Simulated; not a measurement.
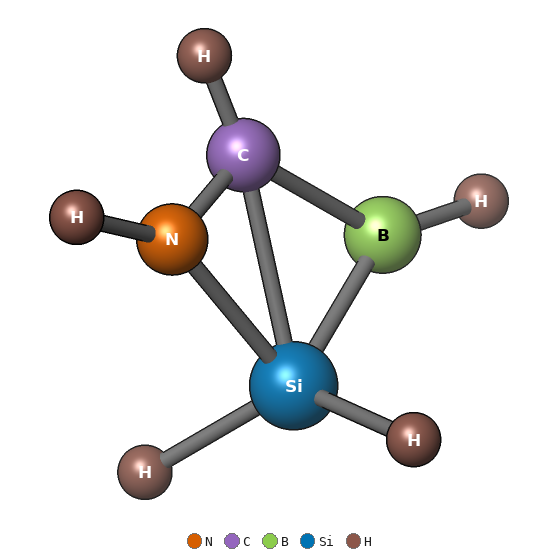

The structure as it stands in the input.

Input file:

```yaml
crystal:
  periodic: [false, false, false]
  atoms:
    - {symbol: N, position_ang: [-0.084877, 0.891318, -0.652600]}
    - {symbol: C, position_ang: [0.316607, 0.725676, 0.355928]}
    - {symbol: B, position_ang: [0.309809, -0.759208, 1.103603]}
    - {symbol: Si, position_ang: [-0.338069, -0.766225, -0.385155]}
    - {symbol: H, position_ang: [-0.186116, 1.754872, -1.328656]}
    - {symbol: H, position_ang: [0.568591, 1.504592, 0.533320]}
    - {symbol: H, position_ang: [0.595079, -1.380827, 2.083407]}
    - {symbol: H, position_ang: [0.612549, -1.253064, -1.377238]}
    - {symbol: H, position_ang: [-1.793573, -0.717133, -0.332609]}
basis:
  gaussian: {orbitals: def2-SVP}
total_charge: 1
hamiltonian: {xc: pbe, dispersion: d4}
relax: {f_tol: 0.03, max_steps: 250}
```

Command:

```sh
dft run in.yaml --threads 2 --pin off --events-out ev --progress --plain --max-ram 4352MiB
```

What the program printed (its end):

```
mean field -11140.21694385 eV, -409.3954215764 hartree, gradient 2.5e-5 eV, S^2 0.000000; 1 other end points of the search recorded, 0 dependent functions left out
the calculation of the forces begins
reference -11140.21697855 eV, -409.3954228513 hartree; 18, 18 occupied and 67, 67 virtual orbitals, 970 factors
Total energy: -11140.36661145 eV, -409.4009217592 hartree
Atom 0 at    -0.060377     0.869872    -0.585065 Å, force    -0.000540     0.000932    -0.001653 eV/Å
Atom 1 at     0.472687     0.940435     0.603978 Å, force    -0.000858    -0.002099    -0.000567 eV/Å
Atom 2 at     0.371780    -0.578872     1.154003 Å, force     0.001178     0.002264     0.000618 eV/Å
Atom 3 at    -0.503757    -1.008939    -0.641970 Å, force     0.000195    -0.000994     0.000885 eV/Å
Atom 4 at    -0.145675     1.697952    -1.205693 Å, force     0.000688     0.000292     0.001043 eV/Å
Atom 5 at     0.863279     1.895279     1.011124 Å, force     0.000075    -0.000139     0.000480 eV/Å
Atom 6 at     0.719702    -1.052921     2.201917 Å, force    -0.000475    -0.000272    -0.000755 eV/Å
Atom 7 at     0.269719    -1.632615    -1.758875 Å, force    -0.000186     0.000064     0.000082 eV/Å
Atom 8 at    -1.987358    -1.130190    -0.779418 Å, force    -0.000076    -0.000047    -0.000133 eV/Å
Dipole moment:     0.089370     0.411285    -0.005735 e Å
```

Run time: the calculation behind this (9 atoms in its input) took 16 s on 2 threads of Arm Neoverse V1. The host was shared, and the program was a development build.
